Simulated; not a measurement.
# CHF3: levels of theory

The task, for CHF3: compare levels of theory; the runs are harmonic vibrations, relaxing the atoms, batch in weak fields and batch of displaced points.

Program: an electronic-structure code. Level of theory: DFT r2SCAN, Gaussian basis def2-TZVPP, and further levels as typed in the inputs. These are calculated values, not measurements.

## (1) Starting point

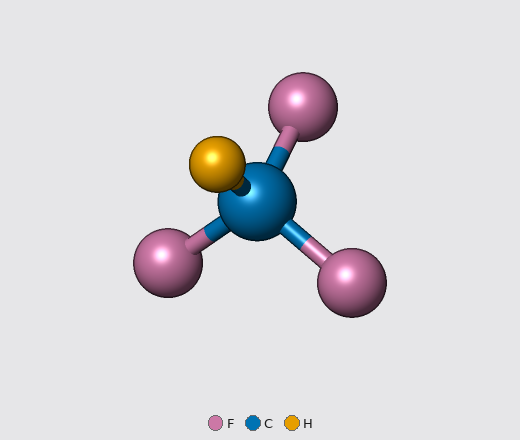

Start, viewed from a chosen angle; fluorine pink, carbon blue, hydrogen amber.

Structure file:

```xyz
5

F    -1.0652   -0.6491   -0.4260
C     0.0003   -0.0023    0.0637
F     1.1053   -0.5737   -0.4320
F    -0.0450    1.2671   -0.3604
H     0.0046   -0.0420    1.1547
```

## (2) Harmonic vibrations: CHF3

It takes the final geometry of an earlier run.

input.yaml

```yaml
crystal:
  periodic: [false, false, false]
  atoms:
    - { symbol: F, position_ang: [-1.06518417, -0.64905616, -0.42601179] }
    - { symbol: C, position_ang: [0.00025285, -0.00231461, 0.06366274] }
    - { symbol: F, position_ang: [1.10528857, -0.57368581, -0.43199895] }
    - { symbol: F, position_ang: [-0.04499345, 1.26707578, -0.36039] }
    - { symbol: H, position_ang: [0.0046462, -0.0420192, 1.154738] }
basis:
  gaussian: { orbitals: def2-TZVPP }
hamiltonian:
  xc: r2scan
phonons: {}
```

Command:

```sh
$ dft run input.yaml --threads 4 --pin off --max-ram 14336MiB --backend cpu --events-out ev --progress --plain --runs-dir out
```

What it wrote (excerpt; [...] marks lines left out):

```text
Warning: RAYON_NUM_THREADS=4 ignored (pool sized by the plan → 4); use --threads N
[...]
Functional definition: r2SCAN
[...]
707 factors; their error is unknown
[...]
mean field -9204.28096025 eV, -338.2510864033 hartree, gradient 2.0e-5 eV, S^2 0.000000; 0 other end points of the search recorded, 0 dependent functions left out
[...]
reference -9204.28096579 eV, -338.2510866071 hartree; 17, 17 occupied and 121, 121 virtual orbitals, 707 factors
[...]
707 factors; their error is unknown
mean field -9204.28087576 eV, -338.2510832984 hartree, gradient 5.6e-6 eV, S^2 0.000000; 0 other end points of the search recorded, 0 dependent functions left out
[...]
reference -9204.28088130 eV, -338.2510835022 hartree; 17, 17 occupied and 121, 121 virtual orbitals, 707 factors
[...]
707 factors; their error is unknown
mean field -9204.28087661 eV, -338.2510833299 hartree, gradient 5.6e-6 eV, S^2 0.000000; 0 other end points of the search recorded, 0 dependent functions left out
[...]
reference -9204.28088216 eV, -338.2510835336 hartree; 17, 17 occupied and 121, 121 virtual orbitals, 707 factors
[...]
707 factors; their error is unknown
[...]
mean field -9204.28091447 eV, -338.2510847212 hartree, gradient 5.6e-6 eV, S^2 0.000000; 0 other end points of the search recorded, 0 dependent functions left out
[...]
reference -9204.28092002 eV, -338.2510849250 hartree; 17, 17 occupied and 121, 121 virtual orbitals, 707 factors
[...]
707 factors; their error is unknown
[...]
707 factors; their error is unknown
[...]
mean field -9204.28094053 eV, -338.2510856789 hartree, gradient 5.5e-6 eV, S^2 0.000000; 0 other end points of the search recorded, 0 dependent functions left out
[...]
reference -9204.28094608 eV, -338.2510858826 hartree; 17, 17 occupied and 121, 121 virtual orbitals, 707 factors
[...]
707 factors; their error is unknown
mean field -9204.28089858 eV, -338.2510841371 hartree, gradient 5.6e-6 eV, S^2 0.000000; 0 other end points of the search recorded, 0 dependent functions left out
[...]
reference -9204.28090412 eV, -338.2510843408 hartree; 17, 17 occupied and 121, 121 virtual orbitals, 707 factors
[...]
707 factors; their error is unknown
mean field -9204.28089887 eV, -338.2510841479 hartree, gradient 5.6e-6 eV, S^2 0.000000; 0 other end points of the search recorded, 0 dependent functions left out
[...]
reference -9204.28090442 eV, -338.2510843517 hartree; 17, 17 occupied and 121, 121 virtual orbitals, 707 factors
Total energy: -9204.28096579 eV, -338.2510866071 hartree
Atom 0 at    -1.065184    -0.649056    -0.426012 Å, force    -0.000004    -0.000004     0.000010 eV/Å
Atom 1 at     0.000253    -0.002315     0.063663 Å, force    -0.000014     0.000009    -0.000039 eV/Å
Atom 2 at     1.105289    -0.573686    -0.431999 Å, force     0.000013    -0.000007     0.000009 eV/Å
Atom 3 at    -0.044993     1.267076    -0.360390 Å, force     0.000001     0.000006     0.000010 eV/Å
Atom 4 at     0.004646    -0.042019     1.154738 Å, force     0.000004    -0.000002     0.000010 eV/Å
Dipole moment:     0.001274    -0.011663     0.320726 e Å
Vibrations: 502.53 502.56 695.53 1134.10 1134.72 1135.03 1379.59 1379.71 3104.45 cm⁻¹, zero-point energy 0.679943 eV
```

Wall time 18 s (4 threads of Intel Xeon Platinum 8375C at 2.90GHz (Ice Lake), shared host); peak memory 0.17 GiB.

Harmonic frequencies from the force constants, with rigid motions projected out (i: imaginary):

```csv
mode,cm⁻¹,IR (km/mol)
1,503,1.7
2,503,1.7
3,696,12.0
4,1134,106.4
5,1135,307.9
6,1135,301.3
7,1380,42.4
8,1380,42.5
9,3105,42.0
```

## (3) Relaxing the atoms: B3LYP, Gaussian basis def2-TZVPP

input.yaml

```yaml
relax:
  f_tol: 0.001
  max_steps: 200
crystal:
  periodic: [false, false, false]
  atoms:
    - { symbol: F, position_ang: [-1.07069, -0.65227, -0.43184] }
    - { symbol: C, position_ang: [0.00029, -0.00261, 0.07171] }
    - { symbol: F, position_ang: [1.11097, -0.57651, -0.43786] }
    - { symbol: F, position_ang: [-0.04524, 1.27374, -0.36588] }
    - { symbol: H, position_ang: [0.00468, -0.04235, 1.16387] }
basis:
  gaussian: { orbitals: def2-TZVPP }
hamiltonian:
  xc: { name: B3LYP }
```

Command:

```sh
$ dft run input.yaml --threads 4 --pin off --max-ram 14336MiB --backend cpu --events-out ev --progress --plain --runs-dir out
```

What it wrote (excerpt; [...] marks lines left out):

```text
Warning: RAYON_NUM_THREADS=4 ignored (pool sized by the plan → 4); use --threads N
[...]
Functional definition: B3LYP
[...]
707 factors; their error is unknown
[...]
mean field -9208.16549847 eV, -338.3938405500 hartree, gradient 1.6e-5 eV, S^2 0.000000; 0 other end points of the search recorded, 0 dependent functions left out
[...]
reference -9208.16564776 eV, -338.3938460362 hartree; 17, 17 occupied and 121, 121 virtual orbitals, 707 factors
relax step   1: F+E_penalty+E_count = -9208.16549847 eV  Δ(F+E_penalty+E_count) = +0.000e0 eV  max|allowed force component| = 6.488e-1 eV/Å  Δτ_max = 0.0000 Å  (27 SCF iters, accepted)
[...]
relax step   4: F+E_penalty+E_count = -9208.17494820 eV  Δ(F+E_penalty+E_count) = -1.201e-6 eV  max|allowed force component| = 1.852e-3 eV/Å  Δτ_max = 0.0002 Å  (31 SCF iters, accepted)
[...]
relax step   5: F+E_penalty+E_count = -9208.17494824 eV  Δ(F+E_penalty+E_count) = -4.491e-8 eV  max|allowed force component| = 1.566e-5 eV/Å  Δτ_max = 0.0000 Å  (31 SCF iters, accepted)
707 factors; their error is unknown
[...]
mean field -9208.17494824 eV, -338.3941878228 hartree, gradient 2.4e-5 eV, S^2 0.000000; 1 other end points of the search recorded, 0 dependent functions left out
[...]
reference -9208.17509776 eV, -338.3941933174 hartree; 17, 17 occupied and 121, 121 virtual orbitals, 707 factors
Total energy: -9208.17509776 eV, -338.3941933174 hartree
Atom 0 at    -1.066921    -0.650198    -0.424562 Å, force    -0.000004    -0.000002     0.000004 eV/Å
Atom 1 at     0.000254    -0.002284     0.062756 Å, force     0.000001    -0.000000    -0.000016 eV/Å
Atom 2 at     1.107104    -0.574702    -0.430557 Å, force     0.000003    -0.000002     0.000004 eV/Å
Atom 3 at    -0.045059     1.269073    -0.358833 Å, force    -0.000000     0.000004     0.000004 eV/Å
Atom 4 at     0.004632    -0.041890     1.151196 Å, force    -0.000000    -0.000000     0.000004 eV/Å
Dipole moment:     0.001341    -0.012149     0.333899 e Å
```

It took 7.7 s on 4 threads of Intel Xeon Platinum 8375C at 2.90GHz (Ice Lake), shared host; peak memory 0.23 GiB.

Relaxation path:

```csv
step,energy from step 1 (eV),largest force component (eV/Å)
1,0.0000,0.6488
2,-0.0082,0.1989
3,-0.0094,0.0087
4,-0.0094,0.0019
5,-0.0094,0.0000
```

Step 1 is the start.

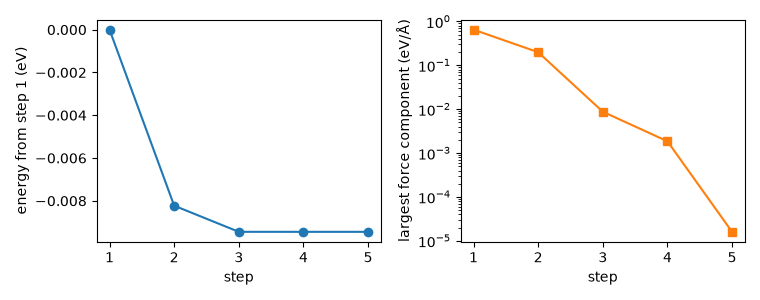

Energy and largest force along the relaxation.

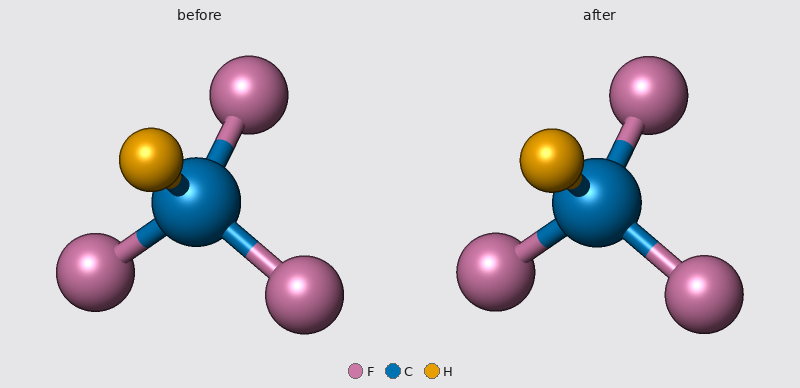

The structure before (left) and after (right) the relaxation, drawn at the same scale. The change is too small to see at this scale.

Before: Bond lengths: F1–C2 1.350 Å, C2–F3 1.350 Å, C2–F4 1.350 Å, C2–H5 1.093 Å. Angles: F1–C2–F3 107.9°, F1–C2–F4 107.9°, F1–C2–H5 111.0°, F3–C2–F4 107.9°, F3–C2–H5 111.0°, F4–C2–H5 111.0°.

After: Bond lengths: F1–C2 1.340 Å, C2–F3 1.340 Å, C2–F4 1.340 Å, C2–H5 1.089 Å. Angles: F1–C2–F3 108.5°, F1–C2–F4 108.5°, F1–C2–H5 110.4°, F3–C2–F4 108.5°, F3–C2–H5 110.4°, F4–C2–H5 110.4°.

## (4) Batch in weak fields

It takes final geometries of earlier steps.

input.yaml

```yaml
hamiltonian:
  xc: { name: B3LYP }
batch:
  members: [f0p.yaml, f0m.yaml, f1p.yaml, f1m.yaml, f2p.yaml, f2m.yaml]
output:
  forces: true
scf:
  lower_state_search: "off"
# f0m.yaml, one of 6 members:
crystal:
  periodic: [false, false, false]
  atoms:
    - { symbol: F, position_ang: [-1.0669207, -0.65019754, -0.42456183] }
    - { symbol: C, position_ang: [0.00025358, -0.00228393, 0.06275554] }
    - { symbol: F, position_ang: [1.10710389, -0.57470173, -0.43055692] }
    - { symbol: F, position_ang: [-0.04505869, 1.26907347, -0.35883253] }
    - { symbol: H, position_ang: [0.00463192, -0.04189027, 1.15119574] }
basis:
  gaussian:
    orbitals: def2-TZVPP
    point_charges:
      - { charge: 2.500062, position_ang: [60.000002, 0.0, 0.0] }
      - { charge: -2.500062, position_ang: [-59.999998, 0.0, 0.0] }
```

Command:

```sh
$ dft run input.yaml --threads 4 --pin off --max-ram 14336MiB --backend cpu --events-out ev --progress --plain --runs-dir out
```

What it wrote (excerpt; [...] marks lines left out):

```text
Warning: RAYON_NUM_THREADS=4 ignored (pool sized by the plan → 4); use --threads N
[...]
[... 1 set-up line as earlier in the session ...]
[...]
Member 3: Total energy: -9208.17537878 eV, -338.3942036446 hartree
Member 3: Atom 0 at    -1.066921    -0.650198    -0.424562 Å, force     0.005418     0.009281     0.003010 eV/Å
Member 3: Atom 1 at     0.000254    -0.002284     0.062756 Å, force     0.000069    -0.036359    -0.000469 eV/Å
Member 3: Atom 2 at     1.107104    -0.574702    -0.430557 Å, force    -0.005022     0.008593     0.002703 eV/Å
Member 3: Atom 3 at    -0.045059     1.269073    -0.358833 Å, force    -0.000452     0.018624    -0.005181 eV/Å
Member 3: Atom 4 at     0.004632    -0.041890     1.151196 Å, force    -0.000013    -0.000135    -0.000063 eV/Å
Member 3: Dipole moment:     0.001342    -0.015606     0.333887 e Å
[...]
Member 5: Atom 4 at     0.004632    -0.041890     1.151196 Å, force    -0.000005    -0.000071     0.001857 eV/Å
Member 5: Dipole moment:     0.001343    -0.012162     0.330747 e Å
Member 5: Checks for a lower state left out: stability, starts, cluster_reference, orbital_swaps, neighbouring_geometries, increment
Member 4: Total energy: -9208.18180624 eV, -338.3944398497 hartree
Member 4: Atom 0 at    -1.066921    -0.650198    -0.424562 Å, force    -0.002508    -0.001503    -0.007475 eV/Å
Member 4: Atom 1 at     0.000254    -0.002284     0.062756 Å, force     0.000019     0.000516     0.023799 eV/Å
Member 4: Atom 2 at     1.107104    -0.574702    -0.430557 Å, force     0.002590    -0.001322    -0.007503 eV/Å
Member 4: Atom 3 at    -0.045059     1.269073    -0.358833 Å, force    -0.000081     0.002237    -0.007025 eV/Å
Member 4: Atom 4 at     0.004632    -0.041890     1.151196 Å, force    -0.000020     0.000072    -0.001786 eV/Å
Member 4: Dipole moment:     0.001340    -0.012140     0.337046 e Å
Member 4: Checks for a lower state left out: stability, starts, cluster_reference, orbital_swaps, neighbouring_geometries, increment
```

Wall time 4.7 s (4 threads of Intel Xeon Platinum 8375C at 2.90GHz (Ice Lake), shared host); peak memory 0.61 GiB.

## (5) Harmonic vibrations

It takes the final geometry of step 4.

input.yaml

```yaml
crystal:
  periodic: [false, false, false]
  atoms:
    - { symbol: F, position_ang: [-1.0669207, -0.65019754, -0.42456183] }
    - { symbol: C, position_ang: [0.00025358, -0.00228393, 0.06275554] }
    - { symbol: F, position_ang: [1.10710389, -0.57470173, -0.43055692] }
    - { symbol: F, position_ang: [-0.04505869, 1.26907347, -0.35883253] }
    - { symbol: H, position_ang: [0.00463192, -0.04189027, 1.15119574] }
basis:
  gaussian: { orbitals: def2-TZVPP }
hamiltonian:
  xc: { name: B3LYP }
phonons: {}
```

Command:

```sh
$ dft run input.yaml --threads 4 --pin off --max-ram 14336MiB --backend cpu --events-out ev --progress --plain --runs-dir out
```

What it wrote (excerpt; [...] marks lines left out):

```text
Warning: RAYON_NUM_THREADS=4 ignored (pool sized by the plan → 4); use --threads N
[...]
[... 1 set-up line as earlier in the session ...]
[...]
707 factors; their error is unknown
[...]
mean field -9208.17494824 eV, -338.3941878228 hartree, gradient 1.6e-5 eV, S^2 0.000000; 0 other end points of the search recorded, 0 dependent functions left out
[...]
reference -9208.17509776 eV, -338.3941933174 hartree; 17, 17 occupied and 121, 121 virtual orbitals, 707 factors
[...]
707 factors; their error is unknown
mean field -9208.17484106 eV, -338.3941838839 hartree, gradient 1.1e-6 eV, S^2 0.000000; 0 other end points of the search recorded, 0 dependent functions left out
[...]
reference -9208.17499059 eV, -338.3941893788 hartree; 17, 17 occupied and 121, 121 virtual orbitals, 707 factors
[...]
707 factors; their error is unknown
[...]
707 factors; their error is unknown
mean field -9208.17488584 eV, -338.3941855295 hartree, gradient 1.1e-6 eV, S^2 0.000000; 0 other end points of the search recorded, 0 dependent functions left out
[...]
reference -9208.17503528 eV, -338.3941910213 hartree; 17, 17 occupied and 121, 121 virtual orbitals, 707 factors
Total energy: -9208.17509776 eV, -338.3941933174 hartree
Atom 0 at    -1.066921    -0.650198    -0.424562 Å, force    -0.000051    -0.000031    -0.000011 eV/Å
Atom 1 at     0.000254    -0.002284     0.062756 Å, force     0.000076     0.000048    -0.000017 eV/Å
Atom 2 at     1.107104    -0.574702    -0.430557 Å, force    -0.000020     0.000013     0.000012 eV/Å
Atom 3 at    -0.045059     1.269073    -0.358833 Å, force     0.000003    -0.000025     0.000010 eV/Å
Atom 4 at     0.004632    -0.041890     1.151196 Å, force    -0.000008    -0.000006     0.000005 eV/Å
Dipole moment:     0.001341    -0.012151     0.333899 e Å
Vibrations: 500.75 500.75 692.99 1133.01 1137.80 1137.82 1388.58 1388.62 3123.88 cm⁻¹, zero-point energy 0.682174 eV
```

It took 16 s on 4 threads of Intel Xeon Platinum 8375C at 2.90GHz (Ice Lake), shared host; peak memory 0.23 GiB.

Harmonic frequencies from the force constants, with rigid motions projected out (i: imaginary):

```csv
mode,cm⁻¹,IR (km/mol)
1,501,1.9
2,501,1.9
3,693,12.8
4,1133,100.3
5,1138,301.1
6,1138,301.1
7,1389,42.3
8,1389,42.3
9,3124,33.6
```

## (6) Relaxing the atoms: PBE0, Gaussian basis def2-TZVPP

input.yaml

```yaml
relax:
  f_tol: 0.001
  max_steps: 200
crystal:
  periodic: [false, false, false]
  atoms:
    - { symbol: F, position_ang: [-1.07069, -0.65227, -0.43184] }
    - { symbol: C, position_ang: [0.00029, -0.00261, 0.07171] }
    - { symbol: F, position_ang: [1.11097, -0.57651, -0.43786] }
    - { symbol: F, position_ang: [-0.04524, 1.27374, -0.36588] }
    - { symbol: H, position_ang: [0.00468, -0.04235, 1.16387] }
basis:
  gaussian: { orbitals: def2-TZVPP }
hamiltonian:
  xc: pbe0
```

Command:

```sh
$ dft run input.yaml --threads 4 --pin off --max-ram 14336MiB --backend cpu --events-out ev --progress --plain --runs-dir out
```

What it wrote (excerpt; [...] marks lines left out):

```text
Warning: RAYON_NUM_THREADS=4 ignored (pool sized by the plan → 4); use --threads N
[...]
Functional definition: PBE0
[...]
707 factors; their error is unknown
[...]
mean field -9199.22120935 eV, -338.0651439877 hartree, gradient 1.6e-5 eV, S^2 0.000000; 0 other end points of the search recorded, 0 dependent functions left out
[...]
reference -9199.22122394 eV, -338.0651445238 hartree; 17, 17 occupied and 121, 121 virtual orbitals, 707 factors
relax step   1: F+E_penalty+E_count = -9199.22120935 eV  Δ(F+E_penalty+E_count) = +0.000e0 eV  max|allowed force component| = 1.116e0 eV/Å  Δτ_max = 0.0000 Å  (27 SCF iters, accepted)
[...]
relax step   4: F+E_penalty+E_count = -9199.24881754 eV  Δ(F+E_penalty+E_count) = -9.734e-6 eV  max|allowed force component| = 5.496e-3 eV/Å  Δτ_max = 0.0005 Å  (31 SCF iters, accepted)
[...]
relax step   5: F+E_penalty+E_count = -9199.24881799 eV  Δ(F+E_penalty+E_count) = -4.520e-7 eV  max|allowed force component| = 3.436e-5 eV/Å  Δτ_max = 0.0001 Å  (31 SCF iters, accepted)
707 factors; their error is unknown
[...]
mean field -9199.24881799 eV, -338.0661585864 hartree, gradient 2.1e-5 eV, S^2 0.000000; 1 other end points of the search recorded, 0 dependent functions left out
[...]
reference -9199.24883266 eV, -338.0661591254 hartree; 17, 17 occupied and 121, 121 virtual orbitals, 707 factors
Total energy: -9199.24883266 eV, -338.0661591254 hartree
Atom 0 at    -1.060059    -0.645952    -0.423444 Å, force    -0.000007    -0.000003     0.000000 eV/Å
Atom 1 at     0.000243    -0.002188     0.060101 Å, force    -0.000001     0.000002    -0.000034 eV/Å
Atom 2 at     1.099972    -0.570944    -0.429400 Å, force     0.000008    -0.000004     0.000001 eV/Å
Atom 3 at    -0.044776     1.260962    -0.358138 Å, force    -0.000001     0.000008     0.000000 eV/Å
Atom 4 at     0.004631    -0.041879     1.150882 Å, force     0.000001    -0.000002     0.000033 eV/Å
Dipole moment:     0.001301    -0.011778     0.323681 e Å
```

Wall time 7.3 s (4 threads of Intel Xeon Platinum 8375C at 2.90GHz (Ice Lake), shared host); peak memory 0.23 GiB.

Relaxation path:

| step | energy from step 1 (eV) | largest force component (eV/Å) |
| --- | --- | --- |
| 1 | 0.0000 | 1.1156 |
| 2 | -0.0234 | 0.4039 |
| 3 | -0.0276 | 0.0206 |
| 4 | -0.0276 | 0.0055 |
| 5 | -0.0276 | 0.0000 |

Step 1 is the start.

Before: Bond lengths: F1–C2 1.350 Å, C2–F3 1.350 Å, C2–F4 1.350 Å, C2–H5 1.093 Å. Angles: F1–C2–F3 107.9°, F1–C2–F4 107.9°, F1–C2–H5 111.0°, F3–C2–F4 107.9°, F3–C2–H5 111.0°, F4–C2–H5 111.0°.

After: Bond lengths: F1–C2 1.331 Å, C2–F3 1.331 Å, C2–F4 1.331 Å, C2–H5 1.092 Å. Angles: F1–C2–F3 108.5°, F1–C2–F4 108.5°, F1–C2–H5 110.4°, F3–C2–F4 108.5°, F3–C2–H5 110.4°, F4–C2–H5 110.4°.

## (7) Batch in weak fields

It takes final geometries of earlier steps.

input.yaml

```yaml
hamiltonian:
  xc: pbe0
batch:
  members: [f0p.yaml, f0m.yaml, f1p.yaml, f1m.yaml, f2p.yaml, f2m.yaml]
output:
  forces: true
scf:
  lower_state_search: "off"
# f0m.yaml, one of 6 members:
crystal:
  periodic: [false, false, false]
  atoms:
    - { symbol: F, position_ang: [-1.06005932, -0.64595172, -0.42344417] }
    - { symbol: C, position_ang: [0.00024328, -0.00218753, 0.06010093] }
    - { symbol: F, position_ang: [1.09997173, -0.570944, -0.42940038] }
    - { symbol: F, position_ang: [-0.04477649, 1.26096214, -0.35813803] }
    - { symbol: H, position_ang: [0.00463079, -0.0418789, 1.15088164] }
basis:
  gaussian:
    orbitals: def2-TZVPP
    point_charges:
      - { charge: 2.500062, position_ang: [60.000002, 0.0, 0.0] }
      - { charge: -2.500062, position_ang: [-59.999998, 0.0, 0.0] }
```

Command:

```sh
$ dft run input.yaml --threads 4 --pin off --max-ram 14336MiB --backend cpu --events-out ev --progress --plain --runs-dir out
```

What it wrote (excerpt; [...] marks lines left out):

```text
Warning: RAYON_NUM_THREADS=4 ignored (pool sized by the plan → 4); use --threads N
[...]
[... 1 set-up line as earlier in the session ...]
[...]
Member 1: Total energy: -9199.24884091 eV, -338.0661594286 hartree
Member 1: Atom 0 at    -1.060059    -0.645952    -0.423444 Å, force     0.014851     0.005346     0.005000 eV/Å
Member 1: Atom 1 at     0.000243    -0.002188     0.060101 Å, force    -0.036295     0.000067     0.000017 eV/Å
Member 1: Atom 2 at     1.099972    -0.570944    -0.429400 Å, force     0.015633    -0.004927    -0.005265 eV/Å
Member 1: Atom 3 at    -0.044776     1.260962    -0.358138 Å, force     0.006021    -0.000485     0.000201 eV/Å
Member 1: Atom 4 at     0.004631    -0.041879     1.150882 Å, force    -0.000205    -0.000001     0.000047 eV/Å
Member 1: Dipole moment:    -0.002092    -0.011780     0.323682 e Å
[...]
Member 4: Atom 4 at     0.004631    -0.041879     1.150882 Å, force    -0.000013     0.000077    -0.001882 eV/Å
Member 4: Dipole moment:     0.001299    -0.011770     0.326800 e Å
Member 4: Checks for a lower state left out: stability, starts, cluster_reference, orbital_swaps, neighbouring_geometries, increment
Member 5: Total energy: -9199.24239085 eV, -338.0659223933 hartree
Member 5: Atom 0 at    -1.060059    -0.645952    -0.423444 Å, force     0.002453     0.001451     0.007485 eV/Å
Member 5: Atom 1 at     0.000243    -0.002188     0.060101 Å, force     0.000130    -0.000381    -0.024159 eV/Å
Member 5: Atom 2 at     1.099972    -0.570944    -0.429400 Å, force    -0.002724     0.001429     0.007562 eV/Å
Member 5: Atom 3 at    -0.044776     1.260962    -0.358138 Å, force     0.000136    -0.002421     0.007092 eV/Å
Member 5: Atom 4 at     0.004631    -0.041879     1.150882 Å, force     0.000004    -0.000080     0.002010 eV/Å
Member 5: Dipole moment:     0.001301    -0.011790     0.320558 e Å
Member 5: Checks for a lower state left out: stability, starts, cluster_reference, orbital_swaps, neighbouring_geometries, increment
```

Run time: 3.9 s. Hardware: 4 threads of Intel Xeon Platinum 8375C at 2.90GHz (Ice Lake), shared host; peak memory 0.61 GiB.

(Part 1 of 2 ends here.)
